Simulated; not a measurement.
# GeHOSi (SMILES [O]1[Si]=[GeH]1) (doublet): what the fields show

Input

```
basis:
  gaussian:
    orbitals: def2-TZVPD
crystal:
  periodic: [false, false, false]
  atoms:
    - {symbol: Ge, position_ang: [-2.436561, 1.132150, -0.395756]}
    - {symbol: O, position_ang: [-4.226821, 0.775756, -1.260116]}
    - {symbol: Si, position_ang: [-3.489217, 0.060884, -2.491855]}
    - {symbol: H, position_ang: [-2.618412, -0.099171, 0.607487]}
magnetization:
  spin_polarized: true
  initial_magnetization: 1
output:
  forces: true
  orbitals: {seedname: orbitals}
hamiltonian:
  xc: {name: PBE0}
```

Command:

```sh
dft run input.yaml --threads 1 --pin off --max-ram 2610MiB --events-out events.jsonl --progress --plain --runs-dir runs
```

Geometry: PBE0-D3(BJ)/def2-SVP.

The calculation used isolated molecule in a Gaussian basis; Kohn-Sham density functional theory, functional PBE0.

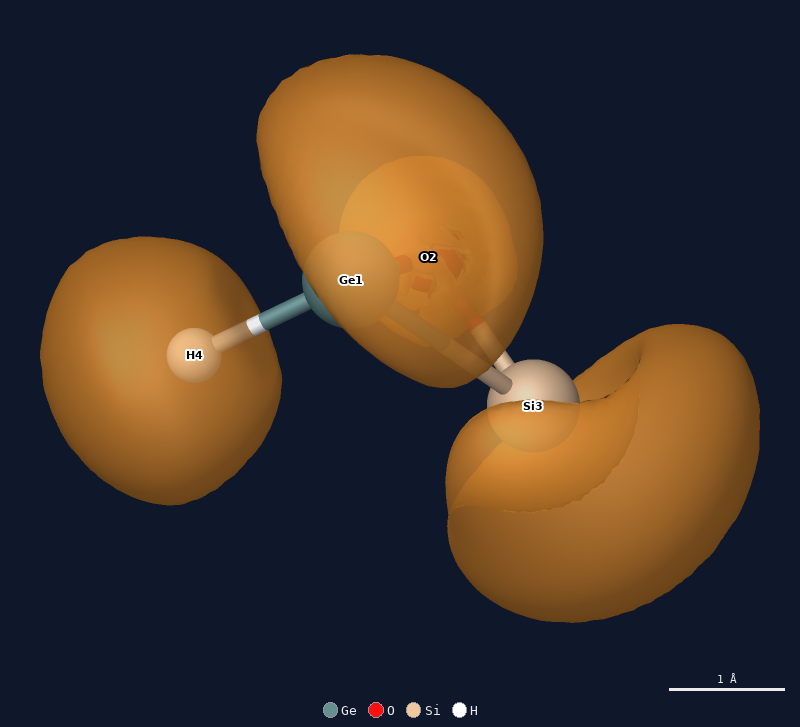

Figure 1. Isosurface of the electron localisation function at 0.8 (orange), seen at a tilt. Core shells and regions of very low density are left out.

Describe the localisation domains.

The ELF exceeds this value in one region around a hydrogen nucleus, one lobe on Ge, pointing away from the bonds (non-bonding electrons), one lobe on Si, pointing away from the bonds (non-bonding electrons) and one region wrapped around O (its valence shell).


Si–O (1.60 Å): the ELF peaks at about 0.85 between the atoms; a short, strongly polar bond. Ge–O (2.02 Å): the ELF peaks at about 0.85 in the valence shell of O, 0.6 Å from its nucleus, and is about 0.30 at the midpoint.

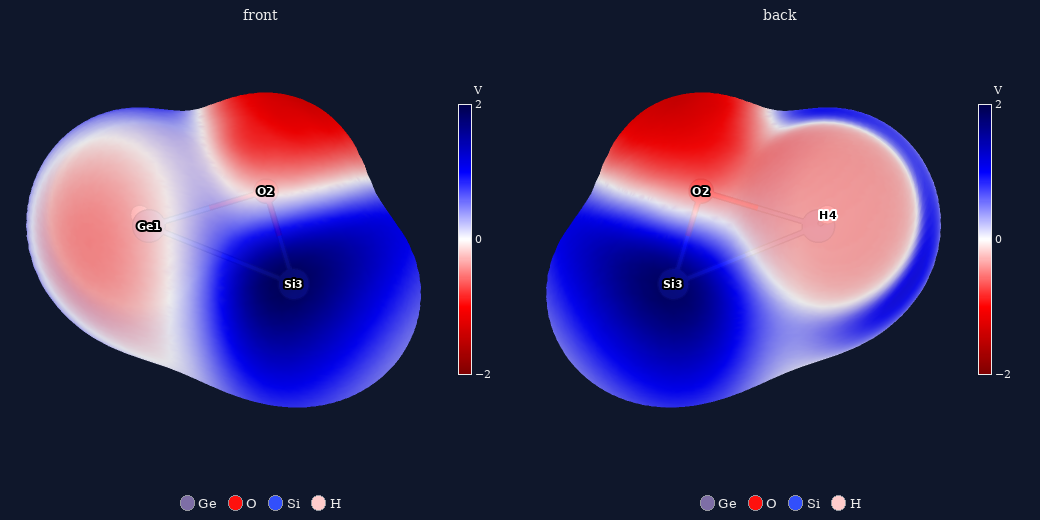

Figure 2. The electrostatic potential painted on the density surface at 0.002 e/bohr³, seen from the front and from behind; red is negative and blue positive.

Describe the electrostatic potential map.

The most negative region (about −1.3 V) lies over O2, the most positive (about +1.9 V) over Si3. O2 is a likely acceptor of a hydrogen bond.

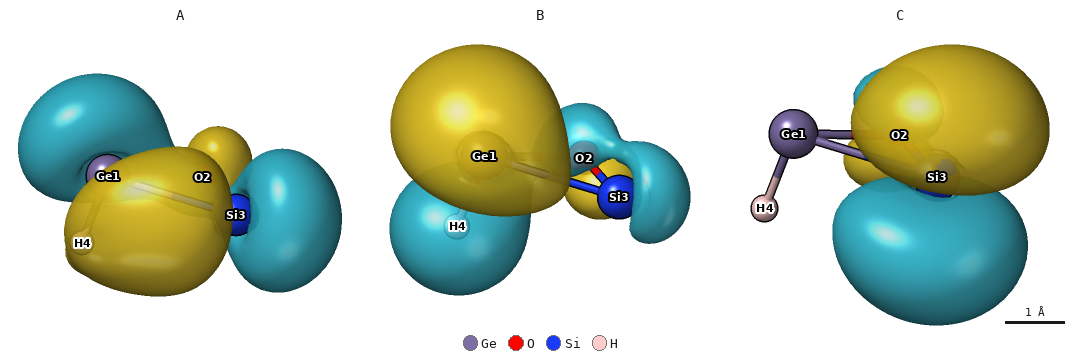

Figure 3. Three frontier orbitals at ±0.08 Å⁻³ᐟ² (yellow and cyan are the two phases), in no order.

Order the three orbitals by energy and name them. All are α orbitals.

B is the HOMO−1 (α) (−6.97 eV). It lies mainly on Ge1 (about 60 %), H4 (about 20 %) and O2 (about 10 %). A is the HOMO (α) (−5.90 eV). It lies mainly on Ge1 (about 45 %), Si3 (about 40 %) and O2 (about 10 %). C is the LUMO (α) (−2.55 eV). It lies mainly on Si3 (about 80 %) and O2 (about 10 %).

What is the gap between the highest occupied and lowest empty α orbitals?

3.35 eV between the orbital energies.

The run behind this (4 atoms in its input) took 6.9 s on one thread of Intel Xeon 6975P-C (Granite Rapids). The host was shared, and the program was a development build.
